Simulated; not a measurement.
# Nudged elastic band of SiN₂H₆O

System: SiN₂H₆O.
Method: UKS PBE-D4/def2-SVP.

It belongs to a series of runs on one base structure; here: band between the two ends. Figures and captions count atoms from 1; the log counts them from 0 in places.

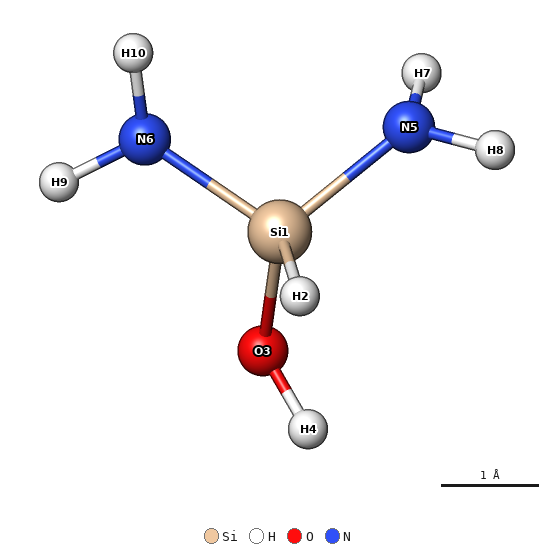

The starting structure (ball-and-stick view, seen at a tilt; atoms are numbered from 1 in the order of the input). Bond lengths as drawn: H–N 1.02 Å, H–O 0.97 Å, H–Si 1.51 Å, N–Si 1.72 to 1.73 Å and O–Si 1.69 Å.

### The input
```yaml
crystal:
  periodic: [false, false, false]
  atoms:
    - { symbol: Si, position_ang: [0.081436, -0.175628, -0.306042] }
    - { symbol: H, position_ang: [0.924453, -1.189947, -1.049286] }
    - { symbol: O, position_ang: [-0.70968, 0.748389, -1.478623] }
    - { symbol: H, position_ang: [-0.214313, 0.805513, -2.313448] }
    - { symbol: "N", position_ang: [1.214044, 0.583948, 0.761478] }
    - { symbol: "N", position_ang: [-1.228007, -0.687054, 0.693582] }
    - { symbol: H, position_ang: [0.912584, 1.35456, 1.362861] }
    - { symbol: H, position_ang: [2.192283, 0.686609, 0.484705] }
    - { symbol: H, position_ang: [-2.12446, -0.943004, 0.277844] }
    - { symbol: H, position_ang: [-1.048341, -1.183388, 1.566931] }
magnetization:
  spin_polarized: true
basis:
  gaussian: { orbitals: def2-SVP }
hamiltonian:
  xc: pbe
  dispersion: d4
neb:
  order_check: false
  images: 5
  f_tol: 0.03
  max_iterations: 60
  final_atoms:
    - { symbol: Si, position_ang: [-0.17742564, 0.26803667, 0.19478645] }
    - { symbol: H, position_ang: [0.69625787, -0.81201976, -3.85239027] }
    - { symbol: O, position_ang: [-0.26092437, 0.51798108, -1.33258428] }
    - { symbol: H, position_ang: [0.44076997, -0.45356344, -3.21500519] }
    - { symbol: "N", position_ang: [1.06740688, 0.81562113, 1.22097246] }
    - { symbol: "N", position_ang: [-1.32006905, -0.59392013, 1.11986165] }
    - { symbol: H, position_ang: [1.12992797, 0.66550903, 2.22764634] }
    - { symbol: H, position_ang: [1.84569414, 1.35550955, 0.84102076] }
    - { symbol: H, position_ang: [-2.14111545, -1.00107591, 0.67088204] }
    - { symbol: H, position_ang: [-1.28052331, -0.76208022, 2.12481205] }
  initial_path:
    images:
      - { positions_ang: [[0.081436, -0.175628, -0.306042], [0.924453, -1.189947, -1.049286], [-0.70968, 0.748389, -1.478623], [-0.214313, 0.805513, -2.313448], [1.214044, 0.583948, 0.761478], [-1.228007, -0.687054, 0.693582], [0.912584, 1.35456, 1.362861], [2.192283, 0.686609, 0.484705], [-2.12446, -0.943004, 0.277844], [-1.048341, -1.183388, 1.566931]] }
      - { positions_ang: [[0.00923246, -0.03929095, -0.28595033], [0.81448571, -1.09027158, -1.22007113], [-0.63698256, 0.7923318, -1.52276281], [-0.09266623, 0.48699137, -2.22069281], [1.17418166, 0.65791595, 0.76653742], [-1.23738527, -0.66104016, 0.7001239], [1.04947793, 1.03265357, 1.46201194], [2.0767666, 0.91097628, 0.45881098], [-2.11672766, -0.95237393, 0.28906023], [-1.04038365, -1.13789435, 1.5729346]] }
      - { positions_ang: [[-0.06297107, 0.0970461, -0.26585866], [0.70451843, -0.99059615, -1.39085625], [-0.56428513, 0.83627461, -1.56690262], [0.02898054, 0.16846974, -2.12793761], [1.13431933, 0.7318839, 0.77159684], [-1.24676354, -0.63502632, 0.7066658], [1.18637185, 0.71074713, 1.56116288], [1.96125021, 1.13534356, 0.43291695], [-2.10899531, -0.96174386, 0.30027647], [-1.0324263, -1.09240071, 1.57893819]] }
      - { positions_ang: [[-0.13517461, 0.23338315, -0.24576699], [0.59455114, -0.89092073, -1.56164138], [-0.49158769, 0.88021741, -1.61104242], [0.15062732, -0.1500519, -2.03518242], [1.09445699, 0.80585184, 0.77665626], [-1.25614182, -0.60901248, 0.7132077], [1.32326578, 0.3888407, 1.66031382], [1.84573381, 1.35971084, 0.40702293], [-2.10126297, -0.97111378, 0.3114927], [-1.02446895, -1.04690706, 1.58494179]] }
      - { positions_ang: [[-0.14925829, 0.24493432, -0.09891584], [0.62845338, -0.86462041, -2.32522434], [-0.41469992, 0.75947197, -1.51822304], [0.24734153, -0.25122241, -2.42845667], [1.08544029, 0.80910827, 0.92476166], [-1.2774509, -0.6039817, 0.84875902], [1.25881984, 0.48106348, 1.84942466], [1.84572059, 1.35831041, 0.55168887], [-2.11454713, -0.98110116, 0.43128915], [-1.1098204, -0.95196478, 1.76489854]] }
      - { positions_ang: [[-0.16334197, 0.2564855, 0.0479353], [0.66235563, -0.83832008, -3.08880731], [-0.33781214, 0.63872652, -1.42540366], [0.34405575, -0.35239292, -2.82173093], [1.07642359, 0.8123647, 1.07286706], [-1.29875997, -0.59895091, 0.98431034], [1.1943739, 0.57328626, 2.0385355], [1.84570736, 1.35690998, 0.69635482], [-2.12783129, -0.99108853, 0.55108559], [-1.19517186, -0.8570225, 1.94485529]] }
      - { positions_ang: [[-0.17742564, 0.26803667, 0.19478645], [0.69625787, -0.81201976, -3.85239027], [-0.26092437, 0.51798108, -1.33258428], [0.44076997, -0.45356344, -3.21500519], [1.06740688, 0.81562113, 1.22097246], [-1.32006905, -0.59392013, 1.11986165], [1.12992797, 0.66550903, 2.22764634], [1.84569414, 1.35550955, 0.84102076], [-2.14111545, -1.00107591, 0.67088204], [-1.28052331, -0.76208022, 2.12481205]] }
```

Launched with:
```bash
dft run input.yaml --threads 2 --pin off --max-ram 3072MiB --backend cpu --events-out ev --progress --plain --runs-dir out
```

### The program's output
```
Engine: dft, x86_64-unknown-linux-gnu
Functional definition: PBE
  parameter kappa = 0.804
  parameter beta = 0.06672455060314922
  exchange = pbe_x(kappa = kappa, mu = beta*pi^2/3)
  correlation = pbe_c(beta = beta)
1031 factors; their error is unknown
mean field evaluation 1: about -12971.5121 eV, gradient 6.7e1 eV
mean field evaluation 2: about -12925.2679 eV, gradient 1.2e2 eV
mean field evaluation 4: about -12988.6012 eV, gradient 5.7e0 eV
mean field evaluation 8: about -12988.7429 eV, gradient 2.8e-1 eV
mean field evaluation 16: about -12988.6823 eV, gradient 2.7e-4 eV
mean field -12988.68231425 eV, -477.3252710036 hartree, gradient 3.8e-5 eV, S^2 0.000000; 0 other end points of the search recorded, 0 dependent functions left out
the calculation of the forces begins
reference -12988.68235082 eV, -477.3252723475 hartree; 21, 21 occupied and 69, 69 virtual orbitals, 1031 factors
1031 factors; their error is unknown
mean field evaluation 32: about -12987.1848 eV, gradient 1.2e-3 eV
mean field -12987.18475671 eV, -477.2702367792 hartree, gradient 7.0e-5 eV, S^2 0.000000; 0 other end points of the search recorded, 0 dependent functions left out
[... from here on the field's lines of each further geometry are left out, up to the last ...]
NEB iter   1: max|band force component| = 2.190e1 eV/Å  barrier→ = 3.3002 eV  barrier← = 1.7943 eV  Δτ_max = 0.1988 Å  (203 SCF iters)
NEB iter   2: max|band force component| = 2.335e0 eV/Å  barrier→ = 2.2559 eV  barrier← = 0.7500 eV  Δτ_max = 0.1998 Å  (158 SCF iters)
NEB iter   3: max|band force component| = 1.210e0 eV/Å  barrier→ = 2.3752 eV  barrier← = 0.8693 eV  Δτ_max = 0.1491 Å  (151 SCF iters)
NEB iter   4: max|band force component| = 1.533e0 eV/Å  barrier→ = 2.2955 eV  barrier← = 0.7896 eV  Δτ_max = 0.0761 Å  (157 SCF iters)
NEB iter   5: max|band force component| = 9.004e-1 eV/Å  barrier→ = 2.0928 eV  barrier← = 0.5869 eV  Δτ_max = 0.0756 Å  (149 SCF iters)
NEB iter   6: max|band force component| = 8.920e-1 eV/Å  barrier→ = 1.9417 eV  barrier← = 0.4357 eV  Δτ_max = 0.1451 Å  (150 SCF iters)
NEB iter   7: max|band force component| = 1.825e0 eV/Å  barrier→ = 1.7897 eV  barrier← = 0.2837 eV  Δτ_max = 0.0720 Å  (150 SCF iters)
NEB iter   8: max|band force component| = 4.437e-1 eV/Å  barrier→ = 1.6707 eV  barrier← = 0.1648 eV  CI = image 3  Δτ_max = 0.1317 Å  (146 SCF iters)
NEB iter   9: max|band force component| = 9.464e-1 eV/Å  barrier→ = 1.8533 eV  barrier← = 0.3473 eV  CI = image 3  Δτ_max = 0.0647 Å  (150 SCF iters)
NEB iter  10: max|band force component| = 1.121e0 eV/Å  barrier→ = 1.9339 eV  barrier← = 0.4279 eV  CI = image 3  Δτ_max = 0.0336 Å  (144 SCF iters)
NEB iter  11: max|band force component| = 1.185e0 eV/Å  barrier→ = 1.9914 eV  barrier← = 0.4855 eV  CI = image 3  Δτ_max = 0.0656 Å  (154 SCF iters)
NEB iter  12: max|band force component| = 1.111e0 eV/Å  barrier→ = 2.0122 eV  barrier← = 0.5063 eV  CI = image 3  Δτ_max = 0.1308 Å  (153 SCF iters)
NEB iter  13: max|band force component| = 9.129e-1 eV/Å  barrier→ = 2.0407 eV  barrier← = 0.5348 eV  CI = image 3  Δτ_max = 0.1993 Å  (153 SCF iters)
NEB iter  14: max|band force component| = 7.541e-1 eV/Å  barrier→ = 2.0860 eV  barrier← = 0.5801 eV  CI = image 3  Δτ_max = 0.2000 Å  (151 SCF iters)
NEB iter  15: max|band force component| = 2.674e0 eV/Å  barrier→ = 2.2156 eV  barrier← = 0.7097 eV  CI = image 3  Δτ_max = 0.0999 Å  (153 SCF iters)
NEB iter  16: max|band force component| = 1.396e0 eV/Å  barrier→ = 2.1407 eV  barrier← = 0.6348 eV  CI = image 3  Δτ_max = 0.0692 Å  (146 SCF iters)
NEB iter  17: max|band force component| = 7.257e-1 eV/Å  barrier→ = 2.1427 eV  barrier← = 0.6368 eV  CI = image 3  Δτ_max = 0.1166 Å  (153 SCF iters)
NEB iter  18: max|band force component| = 3.930e-1 eV/Å  barrier→ = 2.1340 eV  barrier← = 0.6281 eV  CI = image 3  Δτ_max = 0.0316 Å  (151 SCF iters)
NEB iter  19: max|band force component| = 1.508e-1 eV/Å  barrier→ = 2.1220 eV  barrier← = 0.6160 eV  CI = image 3  Δτ_max = 0.0579 Å  (141 SCF iters)
NEB iter  20: max|band force component| = 8.095e-2 eV/Å  barrier→ = 2.1192 eV  barrier← = 0.6132 eV  CI = image 3  Δτ_max = 0.0296 Å  (141 SCF iters)
NEB iter  21: max|band force component| = 3.470e-2 eV/Å  barrier→ = 2.1184 eV  barrier← = 0.6125 eV  CI = image 3  Δτ_max = 0.0102 Å  (133 SCF iters)
the calculation of the forces begins
reference -12987.17070279 eV, -477.2697203069 hartree; 21, 21 occupied and 69, 69 virtual orbitals, 1031 factors
1031 factors; their error is unknown
mean field evaluation 928: about -12986.5583 eV, gradient 2.9e0 eV
mean field -12986.55201857 eV, -477.2469840811 hartree, gradient 2.0e-5 eV, S^2 0.000000; 1 other end points of the search recorded, 0 dependent functions left out
the calculation of the forces begins
reference -12986.55205319 eV, -477.2469853535 hartree; 21, 21 occupied and 69, 69 virtual orbitals, 1031 factors
NEB iter  22: max|band force component| = 2.134e-2 eV/Å  barrier→ = 2.1182 eV  barrier← = 0.6123 eV  CI = image 3  Δτ_max = 0.0000 Å  (277 SCF iters)
```

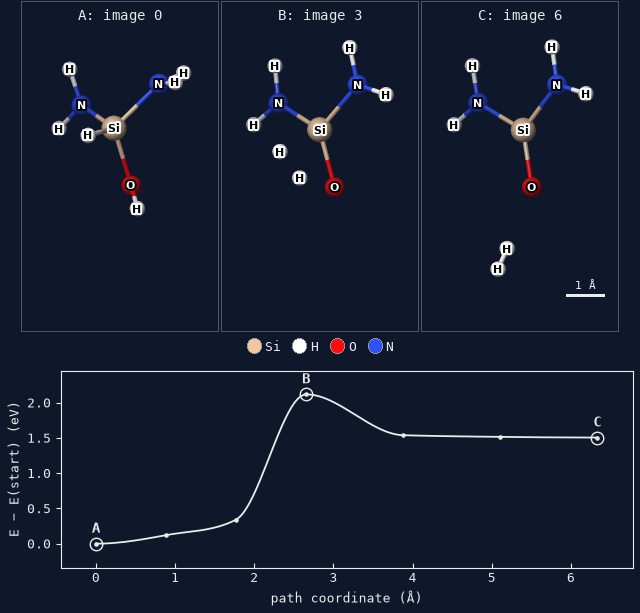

Images of the last band (counted from 0; ball-and-stick, seen at a tilt) above the energy along the path; the line is a cubic interpolation that uses the forces. The highest image is number 3, 2.118 eV above the start and 0.612 eV above the end (the climbing image); the end lies 1.506 eV above the start. The path is 6.33 Å long. The band converged in 22 iterations.

```
Total energy: -12986.74116889 eV, -477.2539352274 hartree
Atom 0 at    -0.154278     0.264633    -0.253120 Å, force     0.012368    -0.015386     0.011115 eV/Å
Atom 1 at     0.607480    -0.938008    -1.491133 Å, force    -0.002260     0.000696     0.004491 eV/Å
Atom 2 at    -0.561682     1.028000    -1.594892 Å, force    -0.010724     0.013392    -0.015751 eV/Å
Atom 3 at     0.163050    -0.163604    -1.902055 Å, force     0.001878    -0.000997     0.006072 eV/Å
Atom 4 at     1.129006     0.775581     0.744417 Å, force    -0.001208    -0.006077    -0.011280 eV/Å
Atom 5 at    -1.238340    -0.681808     0.654584 Å, force     0.003140     0.014892     0.010570 eV/Å
Atom 6 at     1.418152     0.324051     1.612788 Å, force    -0.003900     0.008261     0.001724 eV/Å
Atom 7 at     1.839616     1.404392     0.367870 Å, force     0.001059    -0.002061     0.002928 eV/Å
Atom 8 at    -2.097172    -1.041771     0.238063 Å, force     0.000026     0.000256    -0.004689 eV/Å
Atom 9 at    -1.105833    -0.971467     1.623479 Å, force    -0.000379    -0.012977    -0.005179 eV/Å
Dipole moment:     0.215898    -0.405467     0.798681 e Å
this run last wrote the band of iteration 22 to [file]
```

### The last band as extended XYZ (Å, eV, eV/Å)
```
10
Properties=species:S:1:pos:R:3:forces:R:3 image=0 energy=-12988.85933
Si    0.0814   -0.1756   -0.3060    0.0068   0.0116  -0.0104
H     0.9245   -1.1899   -1.0493    0.0025   0.0009   0.0132
O    -0.7097    0.7484   -1.4786   -0.0019   0.0014   0.0071
H    -0.2143    0.8055   -2.3134   -0.0038  -0.0046   0.0036
N     1.2140    0.5839    0.7615   -0.0036  -0.0127  -0.0045
N    -1.2280   -0.6871    0.6936    0.0054   0.0034   0.0053
H     0.9126    1.3546    1.3629   -0.0009  -0.0027  -0.0026
H     2.1923    0.6866    0.4847   -0.0059  -0.0002   0.0008
H    -2.1245   -0.9430    0.2778   -0.0002  -0.0019  -0.0004
H    -1.0483   -1.1834    1.5669    0.0017   0.0047  -0.0121
10
Properties=species:S:1:pos:R:3:forces:R:3 image=1 energy=-12988.73807
Si    0.0923   -0.1429   -0.3192    0.0246  -0.0293  -0.0114
H     0.7737   -1.2337   -1.1174    0.0252  -0.0296   0.0133
O    -0.5301    0.8662   -1.5210   -0.0223  -0.0094   0.0212
H    -0.2388    0.5554   -2.3962   -0.0418   0.0681  -0.0314
N     1.2646    0.5609    0.7416    0.0464  -0.0681  -0.0092
N    -1.2327   -0.6011    0.6991    0.0131   0.0080   0.0124
H     0.9885    0.8768    1.6712   -0.1235   0.1433   0.0091
H     2.0098    1.1497    0.3656    0.0499  -0.0664   0.0042
H    -2.0668   -1.0025    0.2655   -0.0004   0.0316   0.0045
H    -1.0606   -1.0289    1.6108    0.0289  -0.0481  -0.0126
10
Properties=species:S:1:pos:R:3:forces:R:3 image=2 energy=-12988.51871
Si    0.0293   -0.0468   -0.2910    0.1747  -0.3093  -0.0548
H     0.6873   -1.1248   -1.1601    0.0705  -0.1635   0.3201
O    -0.4667    0.9037   -1.5900    0.0754  -0.1066   0.0293
H    -0.0932    0.3208   -2.2855   -0.2570   0.4870  -0.3744
N     1.0957    0.8086    0.7680   -0.0335   0.0388   0.0277
N    -1.2776   -0.6252    0.6710   -0.0305   0.0592   0.0184
H     1.4131    0.3795    1.6395    0.0050   0.0330   0.0222
H     1.8390    1.3748    0.3536    0.0086  -0.0321  -0.0096
H    -2.0656   -1.1114    0.2422    0.0297  -0.0704  -0.0007
H    -1.1614   -0.8792    1.6523   -0.0429   0.0638   0.0217
10
Properties=species:S:1:pos:R:3:forces:R:3 image=3 energy=-12986.74113
Si   -0.1543    0.2646   -0.2531    0.0124  -0.0154   0.0111
H     0.6075   -0.9380   -1.4911   -0.0023   0.0007   0.0045
O    -0.5617    1.0280   -1.5949   -0.0107   0.0134  -0.0158
H     0.1631   -0.1636   -1.9021    0.0019  -0.0010   0.0061
N     1.1290    0.7756    0.7444   -0.0012  -0.0061  -0.0113
N    -1.2383   -0.6818    0.6546    0.0031   0.0149   0.0106
H     1.4182    0.3241    1.6128   -0.0039   0.0083   0.0017
H     1.8396    1.4044    0.3679    0.0011  -0.0021   0.0029
H    -2.0972   -1.0418    0.2381    0.0000   0.0003  -0.0047
H    -1.1058   -0.9715    1.6235   -0.0004  -0.0130  -0.0052
10
Properties=species:S:1:pos:R:3:forces:R:3 image=4 energy=-12987.32024
Si   -0.3359    0.5538   -0.0148   -0.0073   0.0102   0.0076
H     0.8135   -1.1926   -2.2760    0.0085  -0.0125  -0.0264
O    -0.7397    1.3005   -1.3133   -0.0047   0.0079   0.0091
H     0.4111   -0.5307   -2.2649    0.0094  -0.0149  -0.0126
N     1.1065    0.7962    0.8594   -0.0003   0.0009   0.0023
N    -1.2638   -0.6413    0.7691   -0.0020   0.0041   0.0034
H     1.4066    0.2788    1.6855   -0.0022   0.0016   0.0038
H     1.7964    1.4715    0.5293   -0.0011   0.0027   0.0054
H    -2.1640   -0.9254    0.3818   -0.0027   0.0034   0.0063
H    -1.0305   -1.1108    1.6438    0.0024  -0.0033   0.0012
10
Properties=species:S:1:pos:R:3:forces:R:3 image=5 energy=-12987.34414
Si   -0.2789    0.4463    0.1011    0.0010  -0.0017   0.0021
H     0.7920   -1.0561   -3.1514    0.0000   0.0009  -0.0102
O    -0.5535    0.9971   -1.3230    0.0023  -0.0040  -0.0009
H     0.4298   -0.4960   -2.7581    0.0005  -0.0003  -0.0057
N     1.0884    0.8034    1.0531   -0.0010   0.0005   0.0016
N    -1.2945   -0.6161    0.9631   -0.0002   0.0008   0.0016
H     1.2913    0.4349    1.9821   -0.0015   0.0025   0.0039
H     1.8136    1.4251    0.6942    0.0003  -0.0005   0.0019
H    -2.1647   -0.9452    0.5440   -0.0001  -0.0002   0.0022
H    -1.1234   -0.9934    1.8950   -0.0015   0.0020   0.0035
10
Properties=species:S:1:pos:R:3:forces:R:3 image=6 energy=-12987.35340
Si   -0.1774    0.2680    0.1948   -0.0120  -0.0065   0.0109
H     0.6963   -0.8120   -3.8524   -0.0017   0.0026   0.0042
O    -0.2609    0.5180   -1.3326    0.0016  -0.0015  -0.0054
H     0.4408   -0.4536   -3.2150    0.0016  -0.0022  -0.0054
N     1.0674    0.8156    1.2210    0.0135   0.0106  -0.0074
N    -1.3201   -0.5939    1.1199   -0.0018   0.0020  -0.0188
H     1.1299    0.6655    2.2276    0.0002  -0.0023   0.0063
H     1.8457    1.3555    0.8410   -0.0067  -0.0042   0.0036
H    -2.1411   -1.0011    0.6709    0.0043   0.0030   0.0048
H    -1.2805   -0.7621    2.1248    0.0010  -0.0016   0.0072
```

### Results in brief

```tsv
quantity	value
outcome	converged
highest image above the start	2.118 eV
highest image above the end	0.612 eV
hardware	2 threads of Intel Xeon (Sapphire Rapids), 16 GiB of memory available, shared host
wall time	2.6 min (CPU time 5.1 min)
peak memory	0.17 GiB
```

### Remarks

Whether the highest image is a saddle point, and of what order, was not checked.
